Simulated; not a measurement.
# Geometry relaxation of C$_{3}$H$_{8}$As

C$_{3}$H$_{8}$As, multiplicity 2, computed with PBE0/def2-SVP, UKS.

Figures and captions count atoms from 1; the log counts them from 0 in places.

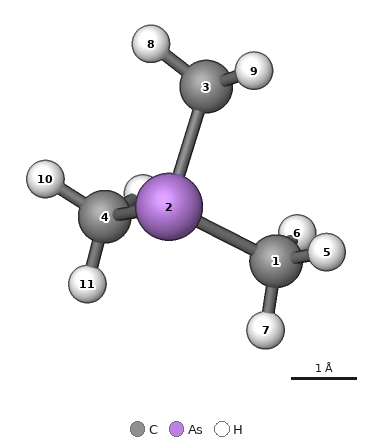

**Figure 1.** The starting structure (ball-and-stick view, seen at a tilt; atoms are numbered from 1 in the order of the input).

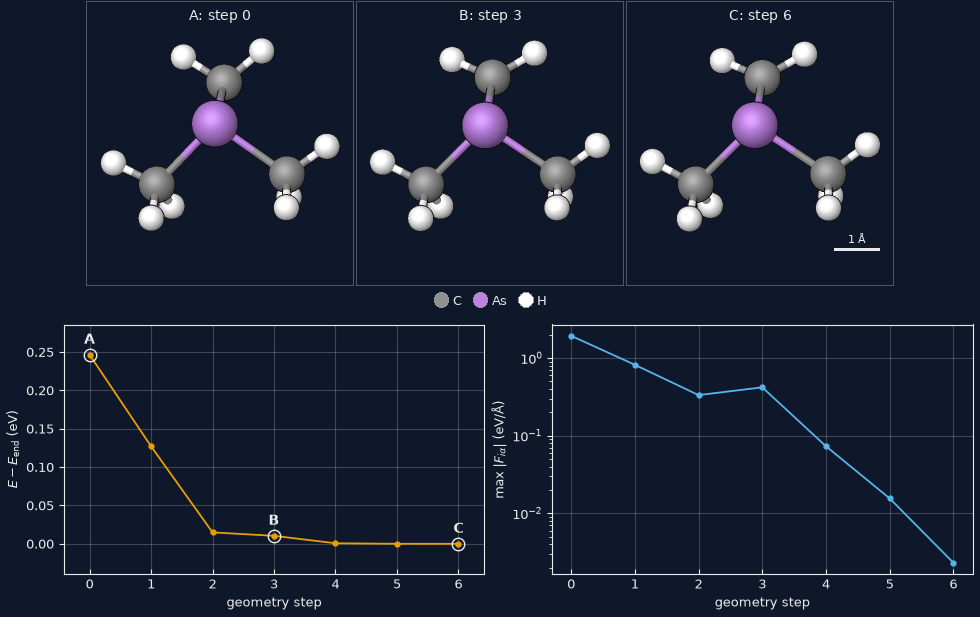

**Figure 2.** Frames of the relaxation (ball-and-stick view, seen at a tilt) above the curves, on which the letters mark them (the first geometry is step 0 here and step 1 in the log).

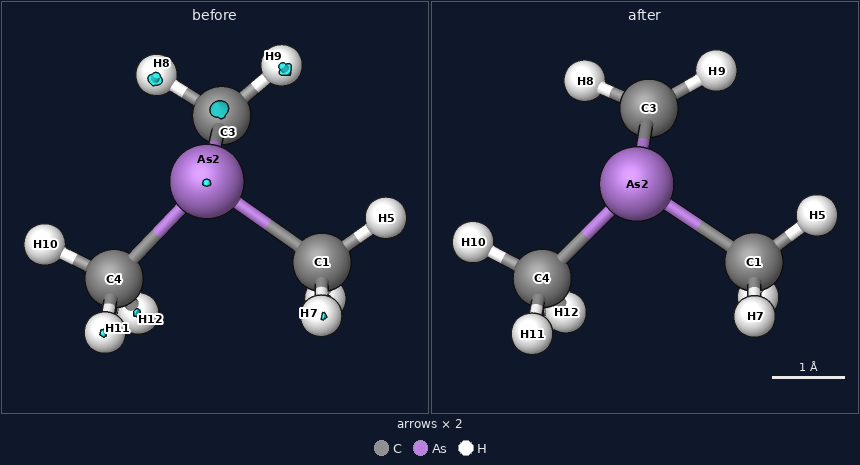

**Figure 3.** Before (left) and after (right) the relaxation, at one scale (ball-and-stick view, seen at a tilt). The teal arrows give the displacements, magnified 2 times. The largest move after the best rigid fit is that of C3, 0.22 Å. By element the largest moves are C 0.22 Å, H 0.13 Å, As 0.05 Å. Among the contacts that change: As2–C3 1.965 → 1.897 Å, C1–H5 1.091 → 1.100 Å. Among the angles that change: As2–C3–H8 109.3° → 120.0°, H8–C3–H9 108.3° → 116.5°, C1–As2–C3 97.0° → 99.3°. After 6 geometry steps the energy has fallen by 0.247 eV. Largest force component: 1.9 eV/Å at the start, 0.0023 eV/Å at the end. (Atoms are counted from 1 in the order of the input.)

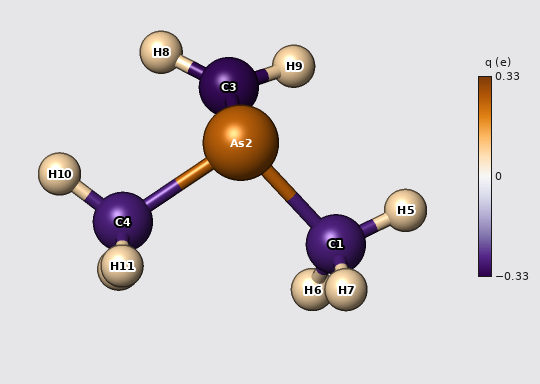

**Figure 4.** Mulliken charges, as the colour of each atom (ball-and-stick view, seen at a tilt; atoms are numbered from 1 in the order of the input). By element: C −0.31 to −0.27, As +0.25 and H +0.07 to +0.08 e.

These pictures come from the run below.

**The input**
```yaml
crystal:
  periodic: [false, false, false]
  atoms:
    - {symbol: C, position_ang: [-0.578820, 1.430200, -0.712790]}
    - {symbol: As, position_ang: [0.598620, -0.138390, -0.831370]}
    - {symbol: C, position_ang: [1.408560, 0.036190, 0.950320]}
    - {symbol: C, position_ang: [-0.748800, -1.485090, -0.349960]}
    - {symbol: H, position_ang: [0.022340, 2.338700, -0.772010]}
    - {symbol: H, position_ang: [-1.142220, 1.430610, 0.222580]}
    - {symbol: H, position_ang: [-1.274840, 1.424070, -1.552920]}
    - {symbol: H, position_ang: [1.985860, -0.862000, 1.174550]}
    - {symbol: H, position_ang: [2.087030, 0.890550, 0.956780]}
    - {symbol: H, position_ang: [-0.256340, -2.442970, -0.176020]}
    - {symbol: H, position_ang: [-1.450900, -1.605410, -1.176320]}
    - {symbol: H, position_ang: [-1.295780, -1.192150, 0.548560]}
basis:
  gaussian: {orbitals: def2-SVP}
total_charge: 0
magnetization: {spin_polarized: true, initial_magnetization: 1}
hamiltonian: {xc: {name: PBE0}}
relax: {}
```

Launch command:
```bash
dft run input.yaml --threads 1 --pin off --max-ram 3480MiB --events-out events.jsonl --progress --plain --runs-dir runs
```

**Output**
```
The last accepted step is kept in runs//last_step.txt (removed where the run ends without a failure and the disk answers)
Functional definition: PBE0
  name "PBE0"
  parameter a = 0.25
  parameter kappa = 0.804
  parameter beta = 0.06672455060314922
  exchange = (1 - a)*pbe_x(kappa = kappa, mu = beta*pi^2/3) + a*exact_x
  correlation = pbe_c(beta = beta)
1255 factors; integrals over basis functions are off by at most 3.1e-4 eV
mean field evaluation 1: about -64048.3475 eV, gradient 4.7e1 eV
mean field evaluation 2: about -64037.5690 eV, gradient 6.3e1 eV
mean field evaluation 4: about -64059.5864 eV, gradient 5.2e0 eV
mean field evaluation 8: about -64059.7608 eV, gradient 2.0e-1 eV
mean field evaluation 16: about -64059.7612 eV, gradient 1.2e-4 eV
mean field -64059.76124802 eV, -2354.1528045992 hartree, gradient 6.3e-5 eV, S^2 0.755837; 0 other end points of the search recorded, 0 dependent functions left out
the calculation of the forces begins
reference -64059.76127407 eV, -2354.1528055564 hartree; 30, 29 occupied and 84, 85 virtual orbitals, 1255 factors
relax step   1: F+E_penalty+E_count = -64059.76124802 eV  Δ(F+E_penalty+E_count) = +0.000e0 eV  max|allowed force component| = 1.934e0 eV/Å  Δτ_max = 0.0000 Å  (30 SCF iters, accepted)
these checks for a lower state are left out or cut short: starts, cluster_reference, orbital_swaps, neighbouring_geometries, increment
1255 factors; integrals over basis functions are off by at most 3.6e-4 eV
mean field -64059.88062084 eV, -2354.1571914693 hartree, gradient 1.8e-5 eV, S^2 0.756721; 0 other end points of the search recorded, 0 dependent functions left out
the calculation of the forces begins
reference -64059.88064793 eV, -2354.1571924648 hartree; 30, 29 occupied and 84, 85 virtual orbitals, 1255 factors
relax step   2: F+E_penalty+E_count = -64059.88062084 eV  Δ(F+E_penalty+E_count) = -1.194e-1 eV  max|allowed force component| = 8.200e-1 eV/Å  Δτ_max = 0.1896 Å  (32 SCF iters, accepted)
these checks for a lower state are left out or cut short: starts, cluster_reference, orbital_swaps, neighbouring_geometries, increment
1255 factors; integrals over basis functions are off by at most 3.9e-4 eV
mean field evaluation 32: about -64059.9928 eV, gradient 1.3e-5 eV
mean field -64059.99283985 eV, -2354.1613154418 hartree, gradient 1.3e-5 eV, S^2 0.756242; 0 other end points of the search recorded, 0 dependent functions left out
the calculation of the forces begins
reference -64059.99286665 eV, -2354.1613164265 hartree; 30, 29 occupied and 84, 85 virtual orbitals, 1255 factors
relax step   3: F+E_penalty+E_count = -64059.99283985 eV  Δ(F+E_penalty+E_count) = -1.122e-1 eV  max|allowed force component| = 3.336e-1 eV/Å  Δτ_max = 0.0934 Å  (34 SCF iters, accepted)
these checks for a lower state are left out or cut short: starts, cluster_reference, orbital_swaps, neighbouring_geometries, increment
1255 factors; integrals over basis functions are off by at most 4.4e-4 eV
mean field -64059.99732307 eV, -2354.1614801969 hartree, gradient 8.5e-5 eV, S^2 0.756421; 0 other end points of the search recorded, 0 dependent functions left out
the calculation of the forces begins
reference -64059.99734979 eV, -2354.1614811789 hartree; 30, 29 occupied and 84, 85 virtual orbitals, 1255 factors
relax step   4: F+E_penalty+E_count = -64059.99732307 eV  Δ(F+E_penalty+E_count) = -4.483e-3 eV  max|allowed force component| = 4.201e-1 eV/Å  Δτ_max = 0.0491 Å  (30 SCF iters, accepted)
these checks for a lower state are left out or cut short: starts, cluster_reference, orbital_swaps, neighbouring_geometries, increment
1255 factors; integrals over basis functions are off by at most 4.2e-4 eV
mean field -64060.00701651 eV, -2354.1618364244 hartree, gradient 1.6e-5 eV, S^2 0.756224; 0 other end points of the search recorded, 0 dependent functions left out
the calculation of the forces begins
reference -64060.00704330 eV, -2354.1618374088 hartree; 30, 29 occupied and 84, 85 virtual orbitals, 1255 factors
relax step   5: F+E_penalty+E_count = -64060.00701651 eV  Δ(F+E_penalty+E_count) = -9.693e-3 eV  max|allowed force component| = 7.319e-2 eV/Å  Δτ_max = 0.0424 Å  (33 SCF iters, accepted)
these checks for a lower state are left out or cut short: starts, cluster_reference, orbital_swaps, neighbouring_geometries, increment
1255 factors; integrals over basis functions are off by at most 4.2e-4 eV
mean field -64060.00771779 eV, -2354.1618621959 hartree, gradient 2.4e-5 eV, S^2 0.756197; 0 other end points of the search recorded, 0 dependent functions left out
the calculation of the forces begins
reference -64060.00774456 eV, -2354.1618631798 hartree; 30, 29 occupied and 84, 85 virtual orbitals, 1255 factors
relax step   6: F+E_penalty+E_count = -64060.00771779 eV  Δ(F+E_penalty+E_count) = -7.013e-4 eV  max|allowed force component| = 1.559e-2 eV/Å  Δτ_max = 0.0064 Å  (27 SCF iters, accepted)
these checks for a lower state are left out or cut short: starts, cluster_reference, orbital_swaps, neighbouring_geometries, increment
1255 factors; integrals over basis functions are off by at most 4.2e-4 eV
mean field -64060.00775787 eV, -2354.1618636689 hartree, gradient 7.1e-5 eV, S^2 0.756195; 0 other end points of the search recorded, 0 dependent functions left out
the calculation of the forces begins
reference -64060.00778465 eV, -2354.1618646529 hartree; 30, 29 occupied and 84, 85 virtual orbitals, 1255 factors
relax step   7: F+E_penalty+E_count = -64060.00775787 eV  Δ(F+E_penalty+E_count) = -4.008e-5 eV  max|allowed force component| = 2.312e-3 eV/Å  Δτ_max = 0.0034 Å  (23 SCF iters, accepted)
1255 factors; integrals over basis functions are off by at most 4.2e-4 eV
mean field evaluation 64: about -64060.0050 eV, gradient 4.5e-1 eV
mean field -64060.00775787 eV, -2354.1618636689 hartree, gradient 7.1e-5 eV, S^2 0.756195; 1 other end points of the search recorded, 0 dependent functions left out
the calculation of the forces begins
reference -64060.00778465 eV, -2354.1618646529 hartree; 30, 29 occupied and 84, 85 virtual orbitals, 1255 factors
Total energy: -64060.00778465 eV, -2354.1618646529 hartree
Atom 0 at    -0.573728     1.456164    -0.712169 Å, force    -0.000576    -0.001557     0.000299 eV/Å
Atom 1 at     0.564967    -0.140570    -0.865183 Å, force    -0.002312     0.000182     0.000473 eV/Å
Atom 2 at     1.522894     0.006733     0.766001 Å, force     0.001370    -0.000028     0.000306 eV/Å
Atom 3 at    -0.746517    -1.510504    -0.342795 Å, force    -0.000390     0.001646    -0.000108 eV/Å
Atom 4 at     0.056923     2.354424    -0.781227 Å, force     0.000848     0.000165    -0.000973 eV/Å
Atom 5 at    -1.122768     1.469632     0.240099 Å, force    -0.000244    -0.000066    -0.000483 eV/Å
Atom 6 at    -1.286063     1.470644    -1.549971 Å, force     0.000658     0.001216     0.000621 eV/Å
Atom 7 at     1.901451    -0.893463     1.261650 Å, force    -0.000221     0.000131     0.000148 eV/Å
Atom 8 at     2.008866     0.951413     1.031964 Å, force    -0.000223    -0.000067     0.000181 eV/Å
Atom 9 at    -0.223732    -2.464409    -0.181174 Å, force     0.000804    -0.000493    -0.000890 eV/Å
Atom 10 at    -1.467649    -1.647816    -1.161731 Å, force     0.000520    -0.001092     0.000914 eV/Å
Atom 11 at    -1.279933    -1.227938     0.575935 Å, force    -0.000233    -0.000038    -0.000487 eV/Å
Dipole moment:    -0.148728     0.019204     0.084651 e Å
```

**Trajectory as extended XYZ (Å, eV, eV/Å), 7 frames, from step=1 to step=7**
```
12
Properties=species:S:1:pos:R:3:forces:R:3 step=1 energy=-64059.76125
C    -0.5788    1.4302   -0.7128    0.1070  -0.1390  -0.1616
As    0.5986   -0.1384   -0.8314   -0.1878   0.1715   1.2908
C     1.4086    0.0362    0.9503    0.4033  -0.2637  -1.9340
C    -0.7488   -1.4851   -0.3500    0.1202   0.0814  -0.1891
H     0.0223    2.3387   -0.7720    0.1625   0.2578  -0.0173
H    -1.1422    1.4306    0.2226   -0.0934  -0.0380   0.2115
H    -1.2748    1.4241   -1.5529   -0.2000   0.0269  -0.2533
H     1.9859   -0.8620    1.1745   -0.1036  -0.4003   0.5846
H     2.0870    0.8905    0.9568   -0.0491   0.5398   0.4676
H    -0.2563   -2.4430   -0.1760    0.1315  -0.2706   0.0486
H    -1.4509   -1.6054   -1.1763   -0.2053  -0.0651  -0.2420
H    -1.2958   -1.1922    0.5486   -0.0854   0.0992   0.1943
12
Properties=species:S:1:pos:R:3:forces:R:3 step=2 energy=-64059.88062
C    -0.6072    1.4560   -0.7436    0.0895  -0.0726   0.3646
As    0.5531   -0.1335   -0.8143    0.5676  -0.0166   0.1305
C     1.5621    0.0139    0.8412    0.7835   0.0073   0.4613
C    -0.7802   -1.5142   -0.3739    0.1024   0.1485   0.3377
H     0.0031    2.3630   -0.8512    0.0373   0.0047  -0.0007
H    -1.1345    1.4865    0.2196   -0.0769   0.0969   0.0088
H    -1.3400    1.4315   -1.5619    0.0444  -0.1082  -0.0578
H     2.0404   -0.8912    1.3331   -0.7326   0.7430  -0.6937
H     2.1476    0.9507    1.1039   -0.8200  -0.7971  -0.5006
H    -0.2791   -2.4835   -0.2473    0.0361  -0.0085   0.0009
H    -1.5166   -1.6072   -1.1839    0.0559   0.0851  -0.0815
H    -1.2941   -1.2476    0.5597   -0.0871  -0.0825   0.0306
12
Properties=species:S:1:pos:R:3:forces:R:3 step=3 energy=-64059.99284
C    -0.5855    1.4465   -0.7211    0.0467  -0.0257   0.0733
As    0.5743   -0.1382   -0.8419    0.1048   0.0192   0.2024
C     1.5228    0.0127    0.8140    0.3336  -0.0146   0.0448
C    -0.7573   -1.5020   -0.3541    0.0503   0.0371   0.0656
H     0.0255    2.3540   -0.8214    0.0168   0.0270  -0.0113
H    -1.1245    1.4760    0.2360   -0.0095   0.0012   0.0133
H    -1.3081    1.4206   -1.5485   -0.0060   0.0008  -0.0355
H     1.9616   -0.8888    1.2834   -0.2545   0.2172  -0.1912
H     2.0680    0.9454    1.0553   -0.2797  -0.2260  -0.1358
H    -0.2555   -2.4702   -0.2203    0.0134  -0.0306  -0.0042
H    -1.4836   -1.5970   -1.1731   -0.0065  -0.0087  -0.0343
H    -1.2828   -1.2347    0.5732   -0.0093   0.0032   0.0129
12
Properties=species:S:1:pos:R:3:forces:R:3 step=4 energy=-64059.99732
C    -0.5787    1.4484   -0.7079   -0.0928   0.0685   0.0061
As    0.5579   -0.1346   -0.8204    0.2412  -0.0665  -0.4201
C     1.5314    0.0084    0.7833   -0.0142   0.0162   0.1185
C    -0.7505   -1.5015   -0.3407   -0.0998  -0.0537   0.0214
H     0.0435    2.3503   -0.7915    0.0011   0.0249   0.0376
H    -1.1385    1.4632    0.2366   -0.0327   0.0772   0.0274
H    -1.2791    1.4367   -1.5553   -0.0232   0.0152   0.0053
H     1.9249   -0.8980    1.2521    0.0433  -0.0056   0.0551
H     2.0325    0.9508    1.0220    0.0442   0.0133   0.0526
H    -0.2368   -2.4614   -0.1922   -0.0012  -0.0149   0.0425
H    -1.4569   -1.6173   -1.1752   -0.0247  -0.0106   0.0087
H    -1.2949   -1.2208    0.5707   -0.0411  -0.0640   0.0449
12
Properties=species:S:1:pos:R:3:forces:R:3 step=5 energy=-64060.00702
C    -0.5745    1.4533   -0.7145    0.0154  -0.0128   0.0300
As    0.5707   -0.1403   -0.8604   -0.0394  -0.0067  -0.0732
C     1.5266    0.0071    0.7705   -0.0039   0.0033   0.0256
C    -0.7470   -1.5083   -0.3457    0.0170   0.0178   0.0262
H     0.0515    2.3540   -0.7882    0.0042   0.0112   0.0181
H    -1.1213    1.4617    0.2388    0.0036   0.0273   0.0154
H    -1.2920    1.4666   -1.5471    0.0041  -0.0272  -0.0326
H     1.9065   -0.8925    1.2664   -0.0059  -0.0043  -0.0062
H     2.0139    0.9510    1.0369   -0.0054   0.0034  -0.0071
H    -0.2292   -2.4651   -0.1882    0.0030  -0.0069   0.0203
H    -1.4731   -1.6424   -1.1599    0.0068   0.0178  -0.0380
H    -1.2775   -1.2208    0.5728    0.0007  -0.0229   0.0215
12
Properties=species:S:1:pos:R:3:forces:R:3 step=6 energy=-64060.00772
C    -0.5741    1.4549   -0.7127    0.0102   0.0026   0.0154
As    0.5663   -0.1405   -0.8643    0.0029  -0.0016  -0.0110
C     1.5246    0.0067    0.7667   -0.0066   0.0005   0.0012
C    -0.7467   -1.5093   -0.3436    0.0101   0.0002   0.0156
H     0.0548    2.3544   -0.7828   -0.0017  -0.0028   0.0010
H    -1.1223    1.4670    0.2400   -0.0007   0.0055   0.0013
H    -1.2873    1.4675   -1.5492   -0.0059  -0.0006  -0.0121
H     1.9027   -0.8931    1.2631   -0.0001  -0.0039  -0.0007
H     2.0101    0.9513    1.0334    0.0004   0.0036  -0.0016
H    -0.2259   -2.4645   -0.1827   -0.0013   0.0031   0.0003
H    -1.4685   -1.6445   -1.1618   -0.0060  -0.0017  -0.0119
H    -1.2792   -1.2254    0.5752   -0.0013  -0.0049   0.0026
12
Properties=species:S:1:pos:R:3:forces:R:3 step=7 energy=-64060.00776
C    -0.5737    1.4562   -0.7122   -0.0006  -0.0016   0.0003
As    0.5650   -0.1406   -0.8652   -0.0023   0.0002   0.0005
C     1.5229    0.0067    0.7660    0.0014   0.0000   0.0003
C    -0.7465   -1.5105   -0.3428   -0.0004   0.0016  -0.0001
H     0.0569    2.3544   -0.7812    0.0008   0.0002  -0.0010
H    -1.1228    1.4696    0.2401   -0.0002  -0.0001  -0.0005
H    -1.2861    1.4706   -1.5500    0.0007   0.0012   0.0006
H     1.9015   -0.8935    1.2616   -0.0002   0.0001   0.0001
H     2.0089    0.9514    1.0320   -0.0002  -0.0001   0.0002
H    -0.2237   -2.4644   -0.1812    0.0008  -0.0005  -0.0009
H    -1.4676   -1.6478   -1.1617    0.0005  -0.0011   0.0009
H    -1.2799   -1.2279    0.5759   -0.0002   0.0000  -0.0005
```

**Summary**

- outcome: converged
- total energy: −2354.161865 hartree
- basis functions: 114
- largest force: 0.002 eV/Å
- ⟨S²⟩: 0.756
- SCF solution under orbital rotations: stable
- dipole moment: 0.83 D
- hardware: 1 thread of Intel Xeon (Granite Rapids), 64 GiB of memory available, shared host
- wall time: 62 s
- peak memory: 0.39 GiB
